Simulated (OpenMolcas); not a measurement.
## Single-point calculation, with input and output: CrNF$_{4}$ (charge −2) (part 1 of 3)

System: CrNF$_{4}$, charge −2, multiplicity 2.
Method: HF/ANO-RCC-MB, ROHF, DKH2 (OpenMolcas 26.06).

The geometry comes from this level: GFN2-xTB.

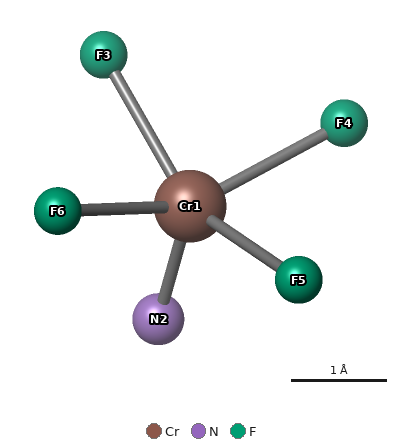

Fig. 1: The structure (ball-and-stick view, seen at a tilt; atoms are numbered from 1 in the order of the input). Sticks mark near contacts. Bond lengths as drawn: Cr–F 1.94 to 1.95 Å and Cr–N 1.63 Å.

**Key numbers**

| quantity | value |
| --- | --- |
| outcome | converged |
| total energy | −1501.946258 hartree |
| basis functions | 43 |
| hardware | 1 thread of Arm Neoverse V2, 24 GiB of memory available, shared host |
| wall time | 7.5 s |
| peak memory | 0.41 GiB |

**The input**
```
* CrF4N Hartree-Fock
&GATEWAY
Coord
6
angstrom
Cr      -0.001130      -0.002000       0.100940
N        0.003680      -0.007470       1.731180
F        1.862560       0.016940      -0.458210
F       -0.013520       1.863440      -0.453580
F       -1.863610      -0.007960      -0.452910
F        0.012010      -1.862960      -0.467420
Basis
ANO-RCC-MB
Group
NoSym
&SEWARD
&SCF
UHF
Charge
-2
Spin
2
PrOrbitals
1 1
&RASSCF
FileOrb
$Project.UnaOrb
Spin
2
Nactel
1 0 0
Inactive
34
Ras2
1
OutOrbitals
Canonical
OrbListing
Nothing
```

Run as:
```bash
export MOLCAS_MEM=1860
pymolcas step1.inp > step1.log
```

**The program's output**
```
--- Start Module: gateway ---

                                              &GATEWAY

                       available to each process: 1.9 GB of memory, 1 thread

++    Symmetry information:
      ---------------------

                    Character Table for C1

                             E
                    a        1  x, y, xy, Rz, z, xz, Ry, yz, Rx, I
--

++    Basis set information:
      ----------------------

      Basis set label: CR.ANO-RCC...4S3P1D.

      Electronic valence basis set:
      ------------------
      Associated Effective Charge  24.000000 au
      Associated Actual Charge     24.000000 au
      Nuclear Model: Point charge

      Shell  nPrim  nBasis  Cartesian Spherical Contaminant
         s      21       4        X
         p      15       3        X
         d      10       1                 X

      Basis set label: N.ANO-RCC...2S1P.

      Electronic valence basis set:
      ------------------
      Associated Effective Charge   7.000000 au
      Associated Actual Charge      7.000000 au
      Nuclear Model: Point charge

      Shell  nPrim  nBasis  Cartesian Spherical Contaminant
         s      14       2        X
         p       9       1        X

      Basis set label: F.ANO-RCC...2S1P.

      Electronic valence basis set:
      ------------------
      Associated Effective Charge   9.000000 au
      Associated Actual Charge      9.000000 au
      Nuclear Model: Point charge

      Shell  nPrim  nBasis  Cartesian Spherical Contaminant
         s      14       2        X
         p       9       1        X
--

++    Molecular structure info:
      -------------------------

                    ************************************************
                    **** Cartesian Coordinates / bohr, angstrom ****
                    ************************************************

     Center  Label                x              y              z                     x              y              z
        1      CR1             -0.002135      -0.003779       0.190749             -0.001130      -0.002000       0.100940
        2      N2               0.006954      -0.014116       3.271456              0.003680      -0.007470       1.731180
        3      F3               3.519728       0.032012      -0.865891              1.862560       0.016940      -0.458210
        4      F4              -0.025549       3.521391      -0.857142             -0.013520       1.863440      -0.453580
        5      F5              -3.521713      -0.015042      -0.855876             -1.863610      -0.007960      -0.452910
        6      F6               0.022696      -3.520484      -0.883296              0.012010      -1.862960      -0.467420

                    ***************************************
                    *    InterNuclear Distances / bohr    *
                    ***************************************

               1 CR1           2 N2            3 F3            4 F4            5 F5            6 F6
    1 CR1      0.000000
    2 N2       3.080738        0.000000
    3 F3       3.677131        5.427647        0.000000
    4 F4       3.677697        5.435641        4.974418        0.000000
    5 F5       3.671917        5.430134        7.041605        4.972879        0.000000
    6 F6       3.677146        5.436619        4.984954        7.042089        4.985148        0.000000

                    *******************************************
                    *    InterNuclear Distances / angstrom    *
                    *******************************************

               1 CR1           2 N2            3 F3            4 F4            5 F5            6 F6
    1 CR1      0.000000
    2 N2       1.630256        0.000000
    3 F3       1.945854        2.872187        0.000000
    4 F4       1.946153        2.876417        2.632349        0.000000
    5 F5       1.943095        2.873503        3.726257        2.631534        0.000000
    6 F6       1.945862        2.876935        2.637924        3.726513        2.638027        0.000000
--

            Nuclear Potential Energy            424.03388960 au

--- Stop Module: gateway /rc=_RC_ALL_IS_WELL_ ---

--- Start Module: seward ---

                                              &SEWARD

                       available to each process: 1.9 GB of memory, 1 thread

               SEWARD will generate:
                  Multipole Moment integrals up to order  2
                  Kinetic Energy integrals
                  Nuclear Attraction integrals (point charge)
                  One-Electron Hamiltonian integrals
                  Velocity integrals
                  Relativistic Douglas-Kroll-Hess integrals:
                    - Parametrization         : EXP
                    - DKH order of Hamiltonian: 2
                    - DKH order of Properties : 0
                         - multipole moment operators
                         - electric potential operators
                         - contact operators
                  Orbital angular momentum around ( -0.0007  -0.0004  -0.0709 )
                  Velocity quadrupole around ( -0.0007  -0.0004  -0.0709 )
                  Atomic mean-field integrals
                  Two-Electron Repulsion integrals

                   Integrals are discarded if absolute value <: 1.00E-14
                   Integral cutoff threshold is set to       <: 1.00E-16

            Nuclear Potential Energy            424.03388960 au

      Basis set specifications :
      Symmetry species         a
      Basis functions           43

--- Stop Module: seward /rc=_RC_ALL_IS_WELL_ ---
--- Module seward spent 4 seconds ---

--- Start Module: scf ---

                                                &SCF

                       available to each process: 1.9 GB of memory, 1 thread

++    Input section:
      --------------

      Header of the integral files:

      Cartesian coordinates in angstrom:
      -----------------------------------------------------
      No.  Label        X            Y            Z
      -----------------------------------------------------
       1   CR1       -0.00113000  -0.00200000   0.10094000
       2   N2         0.00368000  -0.00747000   1.73118000
       3   F3         1.86256000   0.01694000  -0.45821000
       4   F4        -0.01352000   1.86344000  -0.45358000
       5   F5        -1.86361000  -0.00796000  -0.45291000
       6   F6         0.01201000  -1.86296000  -0.46742000
      -----------------------------------------------------
      Nuclear repulsion energy =  424.03388960
--

++    Orbital specifications:
      -----------------------

      Symmetry species               1
                                     a
      Frozen orbitals                0
      Start temperature = 0.500
      End temperature   = 0.010
      Temperature Factor= 0.460
      Deleted orbitals               0
      Total number of orbitals      43
      Number of basis functions     43
--

      Molecular charge                          -2.000

++    Optimization specifications:
      ----------------------------

      SCF Algorithm: Conventional USCF
      D(i)-D(i-1) density differences are used
      Number of density matrices in core                 5
      Maximum number of NDDO SCF iterations            400
      Maximum number of HF SCF iterations              400
      Threshold for SCF energy change             1.00E-09
      Threshold for density matrix                1.00E-04
      Threshold for Fock matrix                   1.50E-04
      Threshold for linear dependence             1.00E-09
      Threshold at which DIIS is turned on        1.50E-01
      Maximum depth in the DIIS procedure                5
      Maximum depth in the BFGS Hessian update          30
      Threshold at which QNR/C2DIIS is turned on  7.50E-02
      Threshold for Norm(delta) (QNR/C2DIIS)      1.00E-03
      All orbitals punched on: UHFORB
--

      Input vectors read from INPORB
      Orbital file label: *Guess orbitals

++ Convergence information
                               UHF SCF        iterations: Energy and convergence statistics

Iter     Tot. SCF        One-elec.       Two-elec.     Energy      Max Dij or  Max Fij      DNorm      TNorm      AccCon     Time
         Energy          Energy          Energy        Change      Delta Norm                                                in Sec.

 The total and one-electron energies are shifted by a value of      1000. a.u.

   1  -494.825980261 -1990.306788792  1071.446918935   0.00E+00    2.64E-01*   5.51E-01*    1.18E+01   2.17E+02   None         0.
   2  -497.126402255 -1913.236876400   992.076584548  -2.30E+00*   5.06E-01*   9.49E-01*    4.95E+00   2.06E+02   EDIIS        0.
   3  -497.924106086 -1996.338895353  1074.380899670  -7.98E-01*   2.43E-01*   2.93E-01*    5.04E+00   2.17E+02   EDIIS        0.
   4  -500.287139708 -1932.949461311  1008.628432007  -2.36E+00*   6.04E-01*   2.32E-01*    3.47E+00   2.09E+02   EDIIS        0.
   5  -499.941748132 -1984.681110621  1060.705472892   3.45E-01*   1.23E-01*   1.91E-01*    3.29E+00   2.15E+02   EDIIS        0.
   6  -501.938467776 -1954.642888533  1028.670531161  -2.00E+00*   2.12E-01*   7.38E-02*    1.51E+00   2.11E+02   EDIIS        0.
   7  -501.919759947 -1959.875828665  1033.922179121   1.87E-02*   8.11E-02*   3.11E-02*    5.39E-01   2.12E+02   EDIIS        0.
   8  -501.957832777 -1955.858776693  1029.867054319  -3.81E-02*   1.03E-01*   2.70E-02*    2.60E-01   2.12E+02   EDIIS        0.
   9  -501.971915791 -1956.464929955  1030.459124567  -1.41E-02*   1.09E-01*   3.20E-02*    2.58E-01   2.12E+02   EDIIS        0.
  10  -501.992778116 -1955.763404493  1029.736736781  -2.09E-02*   1.70E-01*   4.87E-02*    3.23E-01   2.12E+02   EDIIS        0.
  11  -502.018669654 -1957.899364228  1031.846804977  -2.59E-02*   1.64E-01*   5.36E-02*    4.11E-01   2.12E+02   EDIIS        0.
  12  -502.042589088 -1955.262668739  1029.186190055  -2.39E-02*   1.59E-01*   6.58E-02*    4.89E-01   2.12E+02   EDIIS        0.
  13  -502.058391774 -1959.715701054  1033.623419684  -1.58E-02*   1.55E-01*   5.89E-02*    5.74E-01   2.12E+02   EDIIS        0.
  14  -502.069030453 -1955.191232169  1029.088312120  -1.06E-02*   8.51E-02*   5.14E-02*    6.19E-01   2.11E+02   EDIIS        0.
  15  -502.086929250 -1958.746868113  1032.626049266  -1.79E-02*   8.01E-02*   3.00E-02*    3.47E-01   2.12E+02   EDIIS        0.
  16  -502.091343914 -1957.045646951  1030.920413440  -4.41E-03*   6.43E-02*   2.91E-02*    2.85E-01   2.12E+02   EDIIS        0.

       Fermi aufbau procedure completed!
      nOcc(alpha)=   35
      nOcc(beta) =   34

  17  -502.093578621 -1958.680091405  1032.552623187  -2.23E-03*   1.93E-02*   1.01E-02*    2.27E-01   2.12E+02   c2DIIS       0.
  18  -502.095276457 -1958.021981624  1031.892815571  -1.70E-03*   3.72E-02*   4.55E-03*    8.62E-02   2.12E+02   QNRc2DIIS    0.
  19  -502.095719157 -1958.104821199  1031.975212446  -4.43E-04*   8.60E-02*   3.40E-03*    5.68E-02   2.12E+02   QNRc2DIIS    0.
  20  -502.096159023 -1958.212115967  1032.082067347  -4.40E-04*   1.98E-02*   3.24E-03*    1.33E-01   2.12E+02   QNRc2DIIS    0.
  21  -502.096229639 -1958.295925520  1032.165806284  -7.06E-05*   8.34E-02*   2.09E-03*    2.78E-02   2.12E+02   QNRc2DIIS    0.
  22  -502.096423971 -1958.361968541  1032.231654974  -1.94E-04*   2.18E-02*   9.41E-04*    1.18E-01   2.12E+02   QNRc2DIIS    0.
  23  -502.096437339 -1958.394067903  1032.263740968  -1.34E-05*   6.00E-03*   3.20E-04*    3.13E-02   2.12E+02   QNRc2DIIS    0.
  24  -502.096440257 -1958.394828942  1032.264499088  -2.92E-06*   2.33E-03*   1.13E-04     1.02E-02   2.12E+02   QNRc2DIIS    0.
  25  -502.096440533 -1958.399166403  1032.268836274  -2.76E-07*   1.03E-03*   8.16E-05     3.54E-03   2.12E+02   QNRc2DIIS    0.
  26  -502.096440622 -1958.398988446  1032.268658227  -8.99E-08*   1.62E-04    1.09E-05     1.73E-03   2.12E+02   QNRc2DIIS    0.
  27  -502.096440626 -1958.398848981  1032.268518759  -3.48E-09*   6.78E-05    5.06E-06     2.62E-04   2.12E+02   QNRc2DIIS    0.
  28  -502.096440626 -1958.398782365  1032.268452141  -5.60E-10    9.34E-06    2.63E-06     1.20E-04   2.12E+02   QNRc2DIIS    0.

       Convergence after  28 Iterations
--

 *****************************************************************************************************************************
 *                                             SCF/KS-DFT Program, Final results                                             *
 *                                                       Final Results                                                       *
 *****************************************************************************************************************************

::    Total SCF energy                              -1502.0964406265
      One-electron energy                           -2958.3987823647
      Two-electron energy                            1032.2684521415
      Nuclear repulsion energy                        424.0338895967
      Kinetic energy (interpolated)                  1550.0629843174
      Virial theorem                                    0.9690551002
      Total spin, S(S+1)                                2.5865944920
      Total spin, S                                     1.1842192529
      Max non-diagonal density matrix element           0.0000051722
      Max non-diagonal Fock matrix element              0.0000010762

      All orbitals with orbital energies smaller than  E(LUMO)+0.5 are printed

++    Molecular orbitals:
      -------------------

      Title: UHF orbitals (alpha)

      Molecular orbitals for symmetry species 1: a

          Orbital            1         2         3         4         5         6         7         8         9        10
          Energy         -221.9611  -26.5587  -25.5083  -25.5079  -25.5074  -25.5072  -22.1963  -22.1952  -22.1952  -15.0972
          Occ. No.          1.0000    1.0000    1.0000    1.0000    1.0000    1.0000    1.0000    1.0000    1.0000    1.0000

          Orbital           11        12        13        14        15        16        17        18        19        20
          Energy           -3.3361   -2.0892   -2.0589   -2.0589   -0.9689   -0.9548   -0.9545   -0.9496   -0.4729   -0.2150
          Occ. No.          1.0000    1.0000    1.0000    1.0000    1.0000    1.0000    1.0000    1.0000    1.0000    1.0000

          Orbital           21        22        23        24        25        26        27        28        29        30
          Energy           -0.1888   -0.1885   -0.1252   -0.1043   -0.0871   -0.0786   -0.0784   -0.0508   -0.0370   -0.0369
          Occ. No.          1.0000    1.0000    1.0000    1.0000    1.0000    1.0000    1.0000    1.0000    1.0000    1.0000

          Orbital           31        32        33        34        35        36        37        38        39        40
          Energy           -0.0369   -0.0301   -0.0134   -0.0132   -0.0074    0.5398    0.5839    0.5839    0.5955    0.6876
          Occ. No.          1.0000    1.0000    1.0000    1.0000    1.0000    0.0000    0.0000    0.0000    0.0000    0.0000

          Orbital           41        42        43
          Energy            0.9326    0.9525    0.9530
          Occ. No.          0.0000    0.0000    0.0000

--

++    Static properties:
      ------------------

      LoProp Charges per center

                   CR1      N2       F3       F4       F5       F6
      Nuclear     24.0000   7.0000   9.0000   9.0000   9.0000   9.0000
      Electronic -22.7452  -7.3054  -9.7375  -9.7374  -9.7369  -9.7376

      Total        1.2548  -0.3054  -0.7375  -0.7374  -0.7369  -0.7376
--

      All orbitals with orbital energies smaller than  E(LUMO)+0.5 are printed

++    Molecular orbitals:
      -------------------

      Title: UHF orbitals (beta)

      Molecular orbitals for symmetry species 1: a

          Orbital            1         2         3         4         5         6         7         8         9        10
          Energy         -221.9607  -26.4921  -25.5092  -25.5088  -25.5083  -25.5081  -22.1300  -22.1300  -22.1255  -15.1738
          Occ. No.          1.0000    1.0000    1.0000    1.0000    1.0000    1.0000    1.0000    1.0000    1.0000    1.0000

          Orbital           11        12        13        14        15        16        17        18        19        20
          Energy           -3.1090   -1.7997   -1.7867   -1.7866   -0.9718   -0.9574   -0.9572   -0.9529   -0.7585   -0.1871
          Occ. No.          1.0000    1.0000    1.0000    1.0000    1.0000    1.0000    1.0000    1.0000    1.0000    1.0000

          Orbital           21        22        23        24        25        26        27        28        29        30
          Energy           -0.1871   -0.1660   -0.1134   -0.1032   -0.0932   -0.0931   -0.0911   -0.0845   -0.0545   -0.0543
          Occ. No.          1.0000    1.0000    1.0000    1.0000    1.0000    1.0000    1.0000    1.0000    1.0000    1.0000

          Orbital           31        32        33        34        35        36        37        38        39        40
          Energy           -0.0398   -0.0385   -0.0385   -0.0215    0.6604    0.6681    0.6828    0.6829    0.6870    0.6978
          Occ. No.          1.0000    1.0000    1.0000    1.0000    0.0000    0.0000    0.0000    0.0000    0.0000    0.0000

          Orbital           41        42        43
          Energy            0.9392    0.9398    0.9565
          Occ. No.          0.0000    0.0000    0.0000

--

++    Molecular charges:
      ------------------

      Mulliken charges per centre and basis function type
      ---------------------------------------------------
```
